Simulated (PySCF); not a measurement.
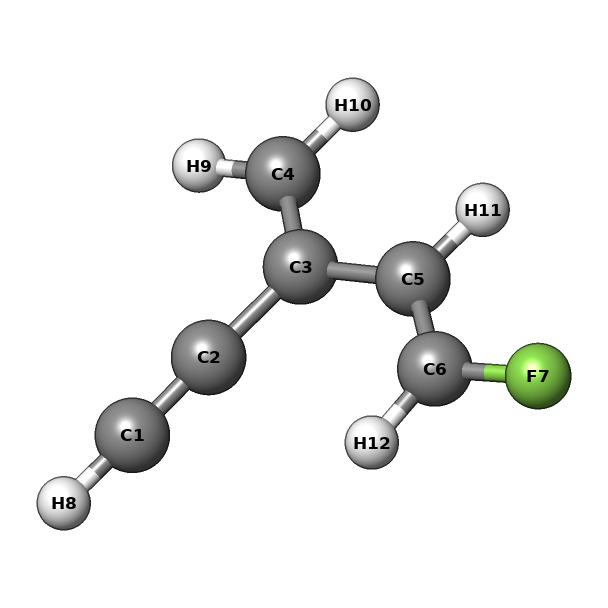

The geometry was computed by an optimisation with PBE0-D3(BJ)/def2-SVP. No frequency run is at hand to confirm it as a minimum. Properties computed with delta-SCF UKS SCAN, pcX-2 on the ionised atom, pcseg-1 elsewhere, non-relativistic (PySCF 2.14.0).

Give the core-electron binding energies (to vacuum) of C1 1s, C2 1s, C3 1s, C4 1s, C5 1s, C6 1s, F7 1s.

| atom | level | binding energy (eV) |
| --- | --- | --- |
| C1 | 1s | 290.3 |
| C2 | 1s | 290.8 |
| C3 | 1s | 291.6 |
| C4 | 1s | 289.9 |
| C5 | 1s | 290.7 |
| C6 | 1s | 292.5 |
| F7 | 1s | 692.5 |

The PySCF run behind this (12 atoms in its input) took 56 s on one thread of Arm Neoverse V1, with a peak memory of 0.6 GiB. The host was shared, so the time is rough.
